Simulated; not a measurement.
# Be2H3I (built on the sites of a database entry of Sr2H3I): phonon inputs changed

Wanted: the effect of changed and faulty phonon settings on Be2H3I (built on the sites of a database entry of Sr2H3I).

Method: DFT PBEsol, scalar-relativistic, plane waves, PAW.

The structure was built from a prototype and need not be the compound's stable phase.

## 1. Set-up

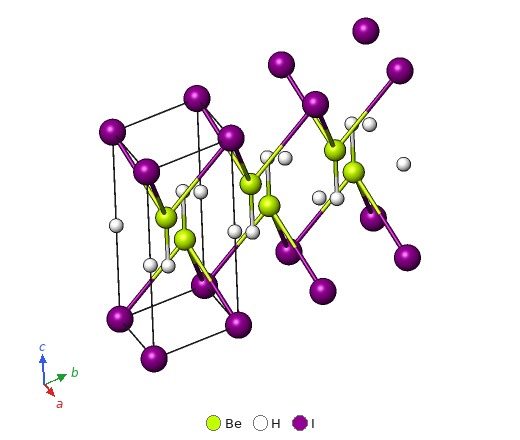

The cell as given, from a free direction (beryllium green, hydrogen white, iodine purple). 1×3×1 cells are drawn. Bonds to atoms that aren't drawn are left out. Some periodic images of atoms are drawn too.

Coordinates:

```cif
data_structure
_symmetry_space_group_name_H-M 'P-3m1'
_symmetry_Int_Tables_number 164
_cell_length_a 3.4536
_cell_length_b 3.4536
_cell_length_c 5.6432
_cell_angle_alpha 90.000
_cell_angle_beta 90.000
_cell_angle_gamma 120.000
_cell_volume 58.29
loop_
_atom_site_label
_atom_site_type_symbol
_atom_site_symmetry_multiplicity
_atom_site_Wyckoff_symbol
_atom_site_fract_x
_atom_site_fract_y
_atom_site_fract_z
_atom_site_occupancy
Be1 Be 2 d 0.66667 0.33333 0.62407 1
H1 H 1 b 0.00000 0.00000 0.50000 1
H2 H 2 d 0.66667 0.33333 0.36580 1
I1 I 1 a 0.00000 0.00000 0.00000 1
```

## 2. Linear response at the zone centre

The cell comes from relaxations at this level that are not shown. The zone centre comes first: it holds the modes that light can see, as far as symmetry allows. No field response is asked, since the mesh shows no gap.

input.yaml reads:

```yaml
crystal:
  lattice:
    - [3.4536400321, 3.372e-06, 0.0]
    - [-1.7268229363, 2.9909383173, 0.0]
    - [0.0, 0.0, 5.6431505783]
  atoms:
    - { symbol: Be, position: [0.6666666667, 0.3333333333, 0.6240659027] }
    - { symbol: Be, position: [0.3333333333, 0.6666666667, 0.3759340973] }
    - { symbol: H, position: [0.0, 0.0, 0.5] }
    - { symbol: H, position: [0.6666666667, 0.3333333333, 0.3657961977] }
    - { symbol: H, position: [0.3333333333, 0.6666666667, 0.6342038023] }
    - { symbol: I, position: [0.0, 0.0, 0.0] }
kpoints:
  mp_grid: { grid: [12, 12, 6] }
hamiltonian:
  xc: pbesol
scf:
  occupations: { method: methfessel_paxton, width: 0.15 }
output:
  eigenvalues: true
phonons:
  method: dfpt
```

Command:

```console
dft run input.yaml --threads 4 --pin off --max-ram 7168MiB --backend cpu --events-out ev --progress --plain --runs-dir out
```

Numbers of over 12 decimals in the logs are rounded to 6 here.

Output:

```text
Engine: dft, aarch64-unknown-linux-gnu
Pseudopotentials: kind: paw
Pseudopotential: Be, paw, valence charge 2, recommended cutoff 420 eV (normal), Be.paw
Pseudopotential: H, paw, valence charge 1, recommended cutoff 420 eV (normal), H.paw
Pseudopotential: I, paw, valence charge 17, recommended cutoff 420 eV (normal), I.paw
Functional definition: PBEsol
  exchange = pbesol_x
  correlation = pbesol_c
Crystal: 6 atoms, lattice volume = 58.292 Å³
Basis set: ecut = 420 eV, 1123 PW (Γ), exchange–correlation on 48×48×80 points (8 copies of the dense FFT grid, shifted against one another)
Bands: 18, of which v1, the nominal top of the filled ones, is band 12 counted from 1 (11 counted from 0)
Symmetry: 12 space group operations
k-points: 242 of 864 (irreducible under 2 space group operations, time reversal used)
Non-local potential: Be, projectors of the file, l = 0: 2, l = 1: 2, l = 2: 1
Non-local potential: H, projectors of the file, l = 0: 2, l = 1: 1
Non-local potential: I, projectors of the file, l = 0: 2, l = 1: 2, l = 2: 2, l = 3: 2
PAW form: soft (Blöchl's): semilocal exchange-correlation on the pseudo side does not see the compensation charge
PAW frozen core: Be, regenerated for the run's functional, and the local potential with it (the file was generated under x = pbe(κ = 0.804, μ = 0.219515), c = pbe(β = 0.066725))
PAW frozen core: I, regenerated for the run's functional, and the local potential with it (the file was generated under x = pbe(κ = 0.804, μ = 0.219515), c = pbe(β = 0.066725))
PAW one-centre angular grid: Be, 110 points (default); XC on 64 Gauss nodes
PAW one-centre angular grid: H, 110 points (default); XC on 64 Gauss nodes
PAW one-centre angular grid: I, 590 points (default); XC on 64 Gauss nodes
Initial density: superposition of atomic densities (neutral atoms: chi_scale 0, normalization atom), corrected by the library's trained network
Initial wavefunctions: pseudopotential atomic-orbital guess
Functional: x = pbesol(κ = 0.804, μ = 0.123457), c = pbesol(β = 0.046)
SCF iter   1: F=—  HF=-7656.950462 eV  |F-HF|=—  |Δ(HF+E_count)|=         —  Δρ=6.19e-3  dr2=3.57e-2  ethr=1.77e-3  ⟨swp⟩=6.7  Hψ=25177  notcnv=0
preconditioner: auto → Kerker (q_TF=auto, 2.353 Å⁻¹)  [metal: Δε(μ)=0.072 eV  Ē_g=10.128 eV  σ=0.150 eV  W_gap=0.38  n_scr=10 (ndim 8)  ℏωp=18.2 eV  f_vac=0.000  D(μ)=0.95/eV (n_scr^D=2)]
SCF iter   2: F=—  HF=-7656.942805 eV  |F-HF|=—  |Δ(HF+E_count)|=   7.66e-3  S|Δr|=    0.00e0  Δρ=3.13e-3  dr2=1.15e-2  ethr=1.49e-4  ⟨swp⟩=1.0  Hψ=6292  notcnv=0
SCF iter   3: F=—  HF=-7656.939763 eV  |F-HF|=—  |Δ(HF+E_count)|=   3.04e-3  S|Δr|=    0.00e0  Δρ=7.36e-4  dr2=8.92e-4  ethr=4.79e-5  ⟨swp⟩=2.1  Hψ=4682  notcnv=0
SCF iter   4: F=—  HF=-7656.939576 eV  |F-HF|=—  |Δ(HF+E_count)|=   1.87e-4  S|Δr|=    0.00e0  Δρ=2.82e-4  dr2=1.39e-4  ethr=3.72e-6  ⟨swp⟩=2.5  Hψ=5829  notcnv=0
SCF iter   5: F=—  HF=-7656.939541 eV  |F-HF|=—  |Δ(HF+E_count)|=   3.53e-5  S|Δr|=    0.00e0  Δρ=9.22e-5  dr2=7.21e-6  ethr=5.78e-7  ⟨swp⟩=2.0  Hψ=4924  notcnv=0
SCF iter   6: F=—  HF=-7656.939538 eV  |F-HF|=—  |Δ(HF+E_count)|=   2.84e-6  S|Δr|=    0.00e0  Δρ=1.68e-5  dr2=2.37e-7  ethr=3.00e-8  ⟨swp⟩=2.9  Hψ=7168  notcnv=0
SCF iter   7: F=—  HF=-7656.939538 eV  |F-HF|=—  |Δ(HF+E_count)|=   2.55e-7  S|Δr|=    0.00e0  Δρ=3.36e-6  dr2=9.40e-9  ethr=9.89e-10  ⟨swp⟩=2.0  Hψ=5737  notcnv=0
SCF iter   8: F=—  HF=-7656.939538 eV  |F-HF|=—  |Δ(HF+E_count)|=  6.96e-10  S|Δr|=    0.00e0  Δρ=9.93e-7  dr2=9.15e-10  ethr=3.92e-11  ⟨swp⟩=2.1  Hψ=5743  notcnv=0
SCF iter   9: F=—  HF=-7656.939538 eV  |F-HF|=—  |Δ(HF+E_count)|=  2.78e-10  S|Δr|=    0.00e0  Δρ=1.73e-7  dr2=3.04e-11  ethr=3.81e-12  ⟨swp⟩=2.9  Hψ=7413  notcnv=0
SCF iter  10: F=-7656.939538 eV  HF=-7656.939538 eV  |F-HF|=2.73e-12  |Δ(HF+E_count)|=  1.46e-11  S|Δr|=    0.00e0  Δρ=2.11e-8  dr2=2.81e-13  ethr=1.00e-12  ⟨swp⟩=10.1  Hψ=22815  notcnv=0
SCF 1 converged in 10 iterations: F = -7656.939538 eV  dr2 = 2.81e-13
  greatest PAW one-centre occupation: 0.999 electrons in one spin orbital (limit 2), on the I atom at site 5 (counted from 0), in its partial waves of l = 2
DFPT response loops at Γ: preconditioner auto → Kerker (q_TF=auto, 2.353 Å⁻¹) (partly filled bands, converged f_vac=0.000); β = 1.00, the filter's whole step (`scf.mixing.beta` (0.50) is not read by the response loops under this deck's `scf.mixing.preconditioner`; to damp them name `kerker` or `kerker_dos`, under which they read `scf.mixing.beta`, and type it under 1.00, their step now; both keys bind the ground state too); Broyden in place of MSR1
SCF converged after 10 iterations
Stability not checked: this state was not tested for a lower state beside it, because cold or Methfessel-Paxton smearing, or corrected tetrahedra, fill the levels in a way that the test cannot read (fill_not_monotonic; see scf.lower_state_search)
Free energy (F): -7656.939538 eV
Harris-Foulkes:  -7656.939538 eV  (|F-HF|=2.73e-12)
Internal energy: -7656.940377 eV  (E = F + TS)
E sigma→0 (E₀):  -7656.939748 eV
Entropy (-TS):   0.000839 eV (0.140 meV/atom)
Fermi energy:    8.876573 eV
--- Per-component energies (eV) ---
  E_band       = -336.062138
  E_kinetic    = 266.844493
  E_local      = -2069.480822  (includes V_loc(G=0)·N_el)
  E_nonlocal   = -77.574200
  E_hartree    = 1083.506737
  E_xc         = -192.003794
  E_vxc        = -203.603411  (∫ρ·V_xc dr)
  E_paw        = -4850.871984  (= ΣΔE_a)
  E_vpaw       = -419.258514  (= ΣTr[D̂ρ^β])
  E_aug_tail   = -0.003148  (compensation charges beyond the density's cutoff)
  E_ewald      = -1817.788864
  E_core_change = 0.431205  (= ΣΔE_core)
  E_smearing   = 0.000839  (= −TS)
  E_closure    = -0.000000  (closes the sum)
  Σ components = -7656.939538   (vs F -7656.939538, Δ=0.00e0)
--- Band table (eV; the first three rows and the last of 242) ---
  k-point 0: bands = [... 8 lower, 8.0825, 8.2459, 8.2459, 9.6901, 11.3781, 11.3781, 11.9021, 14.5185, ... 2 higher]
  k-point 1: bands = [... 8 lower, 7.4516, 8.2604, 8.2604, 9.7139, 11.4340, 11.4340, 12.1908, 14.2471, ... 2 higher]
  k-point 2: bands = [... 8 lower, 6.0463, 8.2900, 8.2900, 9.7600, 11.5656, 11.5656, 12.5979, 13.7675, ... 2 higher]
  k-point 241: bands = [... 8 lower, 3.2422, 3.6913, 4.4805, 6.9669, 9.6627, 10.8470, 12.9356, 13.4798, ... 2 higher]
--- Phonons (Γ-DFPT): 8 representative perturbations + reference, on 242 of 864 k-points (Σ response iterations 26) ---
  k mesh reduced under 2 symmetry operations, with k and −k counted as one. Each operation leaves every solved perturbation unchanged. A smaller set is not used because it would not reduce the number of displacements times k-points to solve
  ASR residual: 4.068e-5 → 0.000e0 eV/Å²; symmetrization residual: 2.665e-5 eV/Å²
  ASR residual per site (eV/Å²): 4.07e-5 4.07e-5 5.41e-6 3.00e-6 3.00e-6 5.47e-6
  Γ frequencies (cm⁻¹): -1040.42 -1040.42 -338.99 -338.99 -99.72 -99.72 -15.71 0.00 0.00 0.00 477.72 639.96 677.20 677.20 783.03 783.03 1563.89 1569.23
  non-analytic LO–TO correction: not included (Born effective charges unavailable; polar crystals: no LO–TO splitting at Γ)
```

It took 43 s on 4 threads of Arm Neoverse V1, shared host; peak memory 1 GiB; 2.7 min of CPU time.

In the SCF lines HF is the Harris–Foulkes energy and dr2 the Hartree energy of the density residual, in eV; the loop may stop once dr2 is under the threshold and the program's other checks hold. Hψ counts applications of the Hamiltonian.

Numbers from this step:

| Item | Value |
| --- | --- |
| volume per atom | 9.715 Å³ |
| gap on the k-mesh | 0 eV |
| sum-rule residual before enforcement | 4.07e-5 eV/Å² |
| point group | -3m |
| highest optical mode at the zone centre (no LO-TO term) | 1569 cm⁻¹ |
| lowest optical zone-centre mode | -1040 cm⁻¹ |

Patterns of degenerate modes are one choice out of their space. Modes at Γ, with each element's share of the kinetic energy (negative means imaginary):

```
mode  frequency (cm⁻¹)  symmetry  Be %  H %  I %
   1           -1040.4        Eu    15   85    0
   2           -1040.4        Eu    15   85    0
   3            -339.0        Eg    96    4    0
   4            -339.0        Eg    96    4    0
   5             -99.7        Eu    73   13   14
   6             -99.7        Eu    73   13   14
   7             -15.7       A2u    80    7   13
   8               0.0  acoustic    12    2   86
   9               0.0  acoustic    12    2   86
  10               0.0  acoustic    12    2   86
  11             477.7       A1g    94    6    0
  12             640.0       A2u     0   98    1
  13             677.2        Eg     4   96    0
  14             677.2        Eg     4   96    0
  15             783.0        Eu     0  100    0
  16             783.0        Eu     0  100    0
  17            1563.9       A2u     7   93    0
  18            1569.2       A1g     6   94    0
```

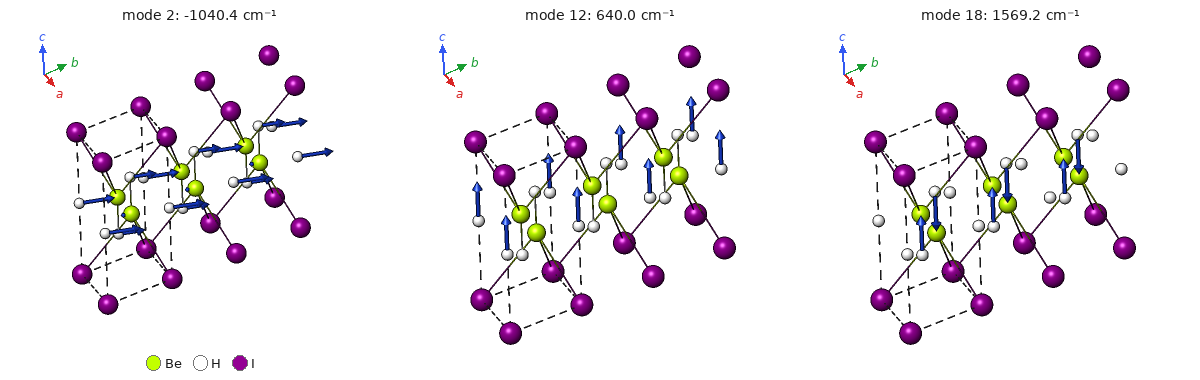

Displacement patterns of modes 2, 12 and 18 at Γ; arrows are exaggerated. Bonds to atoms that aren't drawn are left out. 1×3×1 cells are drawn. Some periodic images of atoms are drawn too.

Before it was imposed, the acoustic sum rule was missed by 4.1e-5 eV/Å². Small misses are needed for a sound result but don't prove that mesh and cutoff are converged. The lowest optical mode is imaginary, 1040.4i cm⁻¹, so the energy falls along it.

## 3. The dispersion

Stability and thermal properties need the whole zone. Linear response on a 3×3×2 q mesh gives force constants as far as a supercell of that size would.

input.yaml: that of step 2 with these lines changed.

```diff
@@ -22 +22,9 @@
   method: dfpt
+  qmesh: [3, 3, 2]
+  temperatures: { t_max: 1000, t_step: 50 }
+  qpath:
+    path:
+      - [[0.0, 0.0, 0.0], [0.5, 0.0, 0.0], [0.33333333, 0.33333333, 0.0], [0.0, 0.0, 0.0], [0.0, 0.0, 0.5], [0.5, 0.0, 0.5], [0.33333333, 0.33333333, 0.5], [0.0, 0.0, 0.5]]
+      - [[0.5, 0.0, 0.5], [0.5, 0.0, 0.0]]
+      - [[0.33333333, 0.33333333, 0.5], [0.33333333, 0.33333333, 0.0]]
+    npoints: 10
```

Output:

```text
Warning: phonons: the dynamical matrix that this run interpolates holds no multipole term above the dipole-dipole one, and a site of this crystal is no centre of inversion, so its interpolated transverse optical and acoustic branches and sound speeds can stay off near Gamma, and the density of states and the thermodynamics with them. What a run solves at a wave vector of phonons.qpoints, Gamma apart, where the deck admits one, is free of this, and under fd what a larger phonons.supercell samples
[...]
Crystal: 6 atoms, lattice volume = 58.292 Å³
Basis set: ecut = 420 eV, 1123 PW (Γ), exchange–correlation on 48×48×80 points (8 copies of the dense FFT grid, shifted against one another)
Bands: 18, of which v1, the nominal top of the filled ones, is band 12 counted from 1 (11 counted from 0)
Symmetry: 12 space group operations
k-points: 100 of 864
[...]
SCF iter   1: F=—  HF=-7656.950585 eV  |F-HF|=—  |Δ(HF+E_count)|=         —  Δρ=6.19e-3  dr2=3.58e-2  ethr=1.77e-3  ⟨swp⟩=6.6  Hψ=10405  notcnv=0
[...]
SCF iter  10: F=-7656.939538 eV  HF=-7656.939538 eV  |F-HF|=3.64e-12  |Δ(HF+E_count)|=  1.46e-11  S|Δr|=    0.00e0  Δρ=2.14e-8  dr2=2.94e-13  ethr=1.00e-12  ⟨swp⟩=10.1  Hψ=9486  notcnv=0
SCF 1 converged in 10 iterations: F = -7656.939538 eV  dr2 = 2.94e-13
[...]
iter 1 solved again at ethr=9.50e-7 eV; its pass at ethr=3.10e-3 eV (dr2=2.28e-4 eV) is discarded
SCF iter   1: F=—  HF=-7656.939537 eV  |F-HF|=—  |Δ(HF+E_count)|=         —  Δρ=9.63e-7  dr2=3.06e-10  ethr=9.50e-7  ⟨swp⟩=2.3  Hψ=14137  notcnv=0
eigensolver tolerance schedule: the retry pair's looser diagonalisation over-reported the residual by 744073.06 of it (diagonalisation noise at an unbounded share of the residual, at the tolerance the schedule requests for it); recorded, not acted on — ethr = c·dr2/N_el stays at c = 1.0e-1
[...]
SCF iter   2: F=—  HF=-7656.939538 eV  |F-HF|=—  |Δ(HF+E_count)|=   8.63e-7  S|Δr|=    0.00e0  Δρ=4.04e-7  dr2=4.52e-11  ethr=1.28e-12  ⟨swp⟩=4.2  Hψ=4469  notcnv=0
[...]
SCF iter   4: F=-7656.939538 eV  HF=-7656.939538 eV  |F-HF|=2.73e-12  |Δ(HF+E_count)|=  5.46e-12  S|Δr|=    0.00e0  Δρ=1.38e-7  dr2=6.23e-12  ethr=1.00e-12  ⟨swp⟩=1.0  Hψ=4001  notcnv=0
SCF 2 converged in 4 iterations: F = -7656.939538 eV  dr2 = 6.23e-12
phonons: the bands overlap, so this run is a metal and interpolates without the dipole-dipole term. If the crystal is really an insulator or semiconductor, its LO-TO splitting is missing
NSCF: frozen V_eff on 100 k-points
[...]
DFPT response loops at q = (0, 0, 0) (fractional): preconditioner auto → Kerker (q_TF=auto, 2.353 Å⁻¹) (partly filled bands, converged f_vac=0.000); β = 1.00, the filter's whole step (`scf.mixing.beta` (0.50) is not read by the response loops under this deck's `scf.mixing.preconditioner`; to damp them name `kerker` or `kerker_dos`, under which they read `scf.mixing.beta`, and type it under 1.00, their step now; both keys bind the ground state too); Broyden in place of MSR1
[...]
SCF converged after 10 iterations
[...]
Free energy (F): -7656.939538 eV
[...]
Internal energy: -7656.940377 eV  (E = F + TS)
E sigma→0 (E₀):  -7656.939748 eV
Entropy (-TS):   0.000839 eV (0.140 meV/atom)
Fermi energy:    8.876573 eV
[...]
--- Band table (eV; the first three rows and the last of 100) ---
  k-point 0: bands = [... 8 lower, 8.0825, 8.2459, 8.2459, 9.6901, 11.3781, 11.3781, 11.9021, 14.5185, ... 2 higher]
  k-point 1: bands = [... 8 lower, 7.4516, 8.2604, 8.2604, 9.7139, 11.4340, 11.4340, 12.1908, 14.2471, ... 2 higher]
  k-point 2: bands = [... 8 lower, 6.0463, 8.2900, 8.2900, 9.7600, 11.5656, 11.5656, 12.5979, 13.7675, ... 2 higher]
  k-point 99: bands = [... 8 lower, 1.8778, 3.2137, 3.2137, 7.4546, 10.4579, 10.4579, 12.1353, 13.6395, ... 2 higher]
--- Phonons (Γ-DFPT): 8 representative perturbations + reference (Σ response iterations 26) ---
  ASR residual: 3.995e-5 → 0.000e0 eV/Å²; symmetrization residual: 2.145e-6 eV/Å²
  ASR residual per site (eV/Å²): 4.00e-5 4.00e-5 3.65e-6 3.79e-6 3.79e-6 5.83e-6
[...]
--- Phonons (arbitrary-q DFPT): 6 irreducible q on the 3×3×2 mesh ---
  q = [0.0000, 0.0000, 0.0000] (star 1, of the zone-centre solve; hermiticity 4.88e-7, symmetrization 6.81e-8): -1040.42 -1040.42 -338.99 -338.99 -99.72 -99.72 -15.71 -0.00 -0.00 0.00 477.72 639.96 677.20 677.20 783.03 783.03 1563.89 1569.23
  q = [0.0000, 0.0000, -0.5000] (star 1, 8 solved perturbations in 2144 linear systems a pass and spin channel, the states on 436 of 864 k-point pairs; hermiticity 2.80e-7, symmetrization 1.47e-8): -1038.47 -1038.47 -347.25 -347.25 -71.47 -71.47 -16.51 -16.51 60.03 260.42 374.46 648.30 648.30 729.87 799.96 799.96 1557.71 1601.88
[...]
sum rule: each row above includes the acoustic sum rule's correction from the zone centre's row sums; it moved no ω² by more than (1.10 cm⁻¹)²
  mesh force constants: q→R imaginary residual 0.00e0; ASR residual 3.995e-5 → 0.000e0 eV/Å²; symmetrization residual 7.994e-15 eV/Å²
  interpolated dispersion: 93 rows × 18 modes
  density of states and harmonic sums: on the 21×21×12 q-mesh, interpolated from the force constants of a 3×3×2 supercell (no non-analytic term)
  largest difference from the sums on the solved wave vectors: F 4.52e-2 eV, S 6.02e-5 and C_V 1.45e-5 eV/K
  zero-point energy: 0.439286 eV/cell   skipped modes (ω ≤ 0): 3675, of them read as no rigid motion or as one in doubt: 3672 (7.051e0 modes/cell left out, lowest -1040.42 cm⁻¹)   left out of the sums: 3.92e-1 of the cell's modes: C_V's classical limit lies that fraction below 3 k_B per atom; for a crystal, a wire or a layer, F and S can be off by more, and a phonons.interpolated_qmesh denser along its periods is the remedy for the sampling
```

Elapsed: 11 min, on 4 threads; peak memory 2.2 GiB.

Numbers from this step:

* sum-rule residual before enforcement: 4.00e-5 eV/Å²
* lowest frequency on the path: -1040 cm⁻¹
* highest frequency on the path or at a solved wavevector: 1602 cm⁻¹
* lowest mode on the q mesh (acoustic modes at Γ apart): -1040 cm⁻¹

Frequencies (cm⁻¹) solved at each irreducible wavevector; negative means imaginary. Frequencies by wavevector, by row:

```
q in reciprocal lattice units  star  mode 1  mode 2  mode 3  mode 4  mode 16  mode 17  mode 18
                        0 0 0     1   -1040   -1040    -339    -339      783     1564     1569
                     0 0 -0.5     1   -1038   -1038  -347.2  -347.2      800     1558     1602
                   0 0.3333 0     6  -973.3  -662.5  -406.9  -321.1      896     1561     1562
                0 0.3333 -0.5     6  -996.1  -639.9  -421.7  -320.1    912.5     1559     1573
              0.3333 0.3333 0     2  -940.9  -940.9    -372  -321.8    845.6     1550     1550
           0.3333 0.3333 -0.5     2  -847.1  -847.1  -338.9  -336.8    856.8     1560     1560
```

Symmetry leaves 6 wavevectors to solve. The lowest mode among them, the acoustic zeros apart, lies at Γ and is imaginary, 1040.4i cm⁻¹, so the energy falls along it.

## 4. Test: finite displacements in a 5×5×5 supercell

The change under test: finite displacements in a 5×5×5 supercell. Against the base run the input also has a cap on SCF iterations.

input.yaml: that of step 3 with these lines changed.

```diff
@@ -18,2 +18,3 @@
   occupations: { method: methfessel_paxton, width: 0.15 }
+  max_iter: 100
 output:
@@ -21,4 +22,4 @@
 phonons:
-  method: dfpt
-  qmesh: [3, 3, 2]
+  method: fd
+  supercell: [5, 5, 5]
   temperatures: { t_max: 1000, t_step: 50 }
```

Output:

```text
Error: 3 input errors — fix all and re-run
  1. invalid value for `phonons.supercell`: axis 0: the count 5 must divide kpoints.mp_grid.grid dimension 12 — the displaced supercells solve the k-mesh folded onto them, whose points must be the deck's own; the next dimension that the batch's repeats divide is 15
  2. invalid value for `phonons.supercell`: axis 1: the count 5 must divide kpoints.mp_grid.grid dimension 12 — the displaced supercells solve the k-mesh folded onto them, whose points must be the deck's own; the next dimension that the batch's repeats divide is 15
  3. invalid value for `phonons.supercell`: axis 2: the count 5 must divide kpoints.mp_grid.grid dimension 6 — the displaced supercells solve the k-mesh folded onto them, whose points must be the deck's own; the next dimension that the batch's repeats divide is 10
```

The job ended after 0.01 s (4 threads; peak memory 0.28 GiB).

The program refused the input before any cycle.

The program's message: “Error: 3 input errors — fix all and re-run
  1. invalid value for `phonons.supercell`: axis 0: the count 5 must divide kpoints.mp_grid.grid dimension 12 — the displaced supercells solve the k-mesh fol …”

The fault put into the input: a supercell that doesn't divide the k mesh.

(Continued in part 2 of 2.)

[Logs are printed without paths, hosts, clocks, repeated set-up lines and the standing remarks that a program may print on its own settings, such as how far it seeks lower states.]

[Hosts, paths, dates, database ids (printed as entryN), source tags and the programs' standing remarks are cut or masked in the printed files.]
